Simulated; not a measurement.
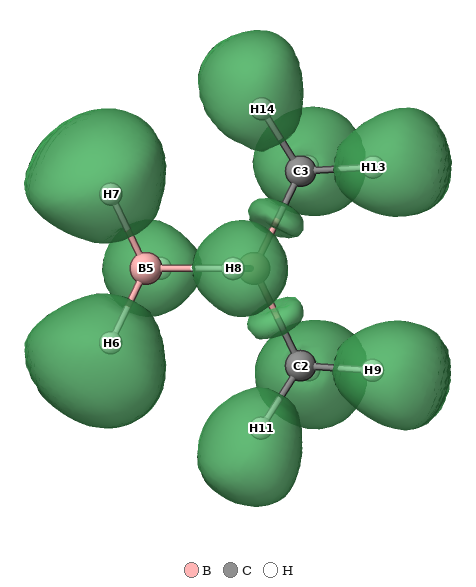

The picture shows: C2H10B2. Isosurface of the electron localisation function at 0.9 (green), seen at a tilt. Core shells and regions of very low density are left out.

Geometry: PBE0-D4/def2-SVP.

Level of theory: RKS PBE0-D4/def2-TZVP.

```json
{"atom": "B", "x (Å)": "0.0198", "y (Å)": "-0.0140", "z (Å)": "0.0593"}
{"atom": "C", "x (Å)": "-0.8487", "y (Å)": "0.4505", "z (Å)": "1.2972"}
{"atom": "C", "x (Å)": "1.3690", "y (Å)": "-0.8154", "z (Å)": "0.2586"}
{"atom": "H", "x (Å)": "-0.7754", "y (Å)": "-0.6612", "z (Å)": "-0.8527"}
{"atom": "B", "x (Å)": "-0.5348", "y (Å)": "0.3749", "z (Å)": "-1.5988"}
{"atom": "H", "x (Å)": "-1.5646", "y (Å)": "0.9849", "z (Å)": "-1.7443"}
{"atom": "H", "x (Å)": "0.1322", "y (Å)": "0.0195", "z (Å)": "-2.5383"}
{"atom": "H", "x (Å)": "0.2268", "y (Å)": "1.0457", "z (Å)": "-0.7875"}
{"atom": "H", "x (Å)": "-0.2503", "y (Å)": "1.1037", "z (Å)": "1.9543"}
{"atom": "H", "x (Å)": "-1.1307", "y (Å)": "-0.4214", "z (Å)": "1.9109"}
{"atom": "H", "x (Å)": "-1.7678", "y (Å)": "0.9894", "z (Å)": "1.0260"}
{"atom": "H", "x (Å)": "1.1747", "y (Å)": "-1.7507", "z (Å)": "0.8099"}
{"atom": "H", "x (Å)": "2.0665", "y (Å)": "-0.2335", "z (Å)": "0.8841"}
{"atom": "H", "x (Å)": "1.8832", "y (Å)": "-1.0724", "z (Å)": "-0.6786"}
```

Question: Identify the bonds, lone pairs and shells in this picture.

Answer: The ELF exceeds this value in two regions between bonded B–C atoms (shared pairs) and ten regions around hydrogen nuclei.

Values along some short contacts:
C–B (1.58 Å): the ELF peaks at about 1 between the atoms (localised, covalent bonding). B–B (1.79 Å): the ELF peaks at about 0.75 between the atoms.

Run time: the PBE0-D4/def2-TZVP single point behind this (14 atoms in its input) took 1.2 s (wall time) on 4 threads of Arm Neoverse V2. The command was `dft run in.yaml --threads 4 --pin off --events-out ev --progress --plain --max-ram 3916MiB`. The host was shared, so the time is rough. The program was a development build.
